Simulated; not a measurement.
## Run report: CClF₂NSi, frequency calculation

The run: frequency calculation of CClF₂NSi, SMILES N#C[Si](F)(F)Cl. Method and program: HF/3-21G, RHF.

The geometry was optimised with HF/3-21G. Figures and captions count atoms from 1; the log counts them from 0 in places.

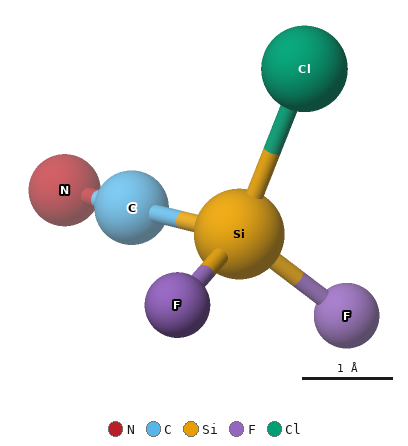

**Figure 1.** The input geometry (ball-and-stick view, seen at a tilt). Bond lengths as drawn: Cl–Si 2.10 Å, C–N 1.14 Å, C–Si 1.83 Å and F–Si 1.60 Å.

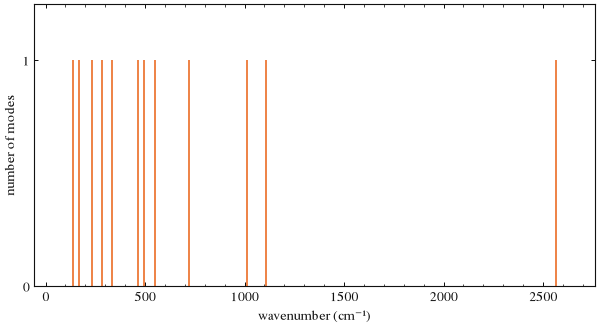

**Figure 2.** Harmonic vibrational wavenumbers from the force constants; neighbouring modes closer than 11 cm⁻¹ are counted in one stick. 12 modes from 136 to 2567 cm⁻¹, none imaginary.

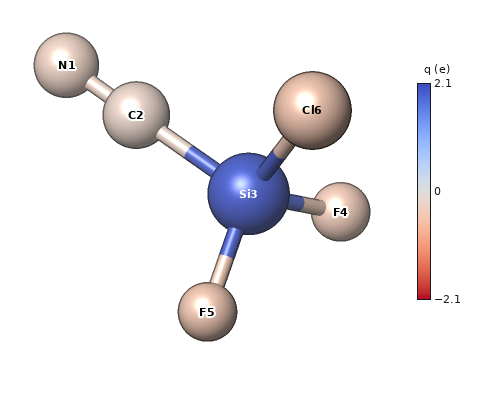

**Figure 3.** Mulliken charges, as the colour of each atom (ball-and-stick view, seen at a tilt; atoms are numbered from 1 in the order of the input). By element: N −0.33, C −0.25, Si +1.98, F −0.47 and Cl −0.45 e.

The input and output of the run follow.

### Input
```yaml
crystal:
  periodic: [false, false, false]
  atoms:
    - symbol: "N"
      position_ang: [1.934138, -1.085683, 1.098668]
    - symbol: C
      position_ang: [1.048147, -0.615048, 0.556426]
    - symbol: Si
      position_ang: [-0.375055, 0.151925, -0.298968]
    - symbol: F
      position_ang: [-1.514846, -0.939537, -0.568267]
    - symbol: F
      position_ang: [0.073913, 0.713753, -1.729251]
    - symbol: Cl
      position_ang: [-1.124396, 1.710590, 0.895193]
basis:
  gaussian:
    orbitals: 3-21G.json
hamiltonian:
  xc: hf
phonons:
  temperatures: {t_min: 298.15, t_max: 298.15, t_step: 1}
```

Launched with:
```bash
dft run in.yaml --threads 1 --pin off --max-ram 3480MiB --events-out events.jsonl --progress --plain --runs-dir runs
```

### Output
```
Functional definition: HF
  name "HF"
  exchange = exact_x
  correlation = 0
795 factors; integrals over basis functions are off by at most 9.4e-5 eV
mean field evaluation 1: about -28145.5247 eV, gradient 4.0e1 eV
mean field evaluation 2: about -28145.7092 eV, gradient 4.1e1 eV
mean field evaluation 4: about -28149.5178 eV, gradient 4.1e0 eV
mean field evaluation 8: about -28149.5844 eV, gradient 4.1e-1 eV
mean field -28149.58515381 eV, -1034.4781739285 hartree, gradient 4.7e-5 eV, S^2 0.000000; 0 other end points of the search recorded, 0 dependent functions left out
the calculation of the forces begins
reference -28149.58515381 eV, -1034.4781739285 hartree; 31, 31 occupied and 31, 31 virtual orbitals, 795 factors
these checks for a lower state are left out or cut short: stability, starts, cluster_reference, orbital_swaps, neighbouring_geometries, increment
795 factors; integrals over basis functions are off by at most 9.4e-5 eV
mean field evaluation 16: about -28149.2866 eV, gradient 3.7e-3 eV
mean field -28149.58482366 eV, -1034.4781617955 hartree, gradient 4.6e-6 eV, S^2 0.000000; 0 other end points of the search recorded, 0 dependent functions left out
[... from here on the field's lines of each further geometry are left out, up to the last ...]
the calculation of the forces begins
reference -28149.58513875 eV, -1034.4781733750 hartree; 31, 31 occupied and 31, 31 virtual orbitals, 795 factors
these checks for a lower state are left out or cut short: stability, starts, cluster_reference, orbital_swaps, neighbouring_geometries, increment
795 factors; integrals over basis functions are off by at most 9.4e-5 eV
mean field -28149.58513724 eV, -1034.4781733196 hartree, gradient 4.6e-6 eV, S^2 0.000000; 0 other end points of the search recorded, 0 dependent functions left out
the calculation of the forces begins
reference -28149.58513724 eV, -1034.4781733196 hartree; 31, 31 occupied and 31, 31 virtual orbitals, 795 factors
Total energy: -28149.58515381 eV, -1034.4781739285 hartree
Atom 0 at     1.934138    -1.085683     1.098668 Å, force    -0.000033     0.000698     0.000949 eV/Å
Atom 1 at     1.048147    -0.615048     0.556426 Å, force    -0.000121    -0.001075    -0.001697 eV/Å
Atom 2 at    -0.375055     0.151925    -0.298968 Å, force    -0.000582     0.000752     0.000275 eV/Å
Atom 3 at    -1.514846    -0.939537    -0.568267 Å, force     0.000261    -0.000317     0.000081 eV/Å
Atom 4 at     0.073913     0.713753    -1.729251 Å, force     0.000359    -0.000215     0.000010 eV/Å
Atom 5 at    -1.124396     1.710590     0.895193 Å, force     0.000115     0.000156     0.000380 eV/Å
Dipole moment:    -0.038895    -0.020367    -0.082230 e Å
Vibrations: 136.00 168.06 235.74 285.96 333.00 462.30 494.54 552.28 720.00 1012.06 1108.19 2566.79 cm⁻¹, zero-point energy 0.500581 eV
```

### Summary

```tsv
quantity	value
outcome	converged
total energy	−1034.478174 hartree
basis functions	62
largest force	0.002 eV/Å
zero-point energy	0.018396 hartree
dipole moment	0.45 D
wavenumbers, lowest and highest	136 and 2567 cm⁻¹
hardware	1 thread of Arm Neoverse V2, 24 GiB of memory available, shared host
wall time	15 s
peak memory	0.12 GiB
```
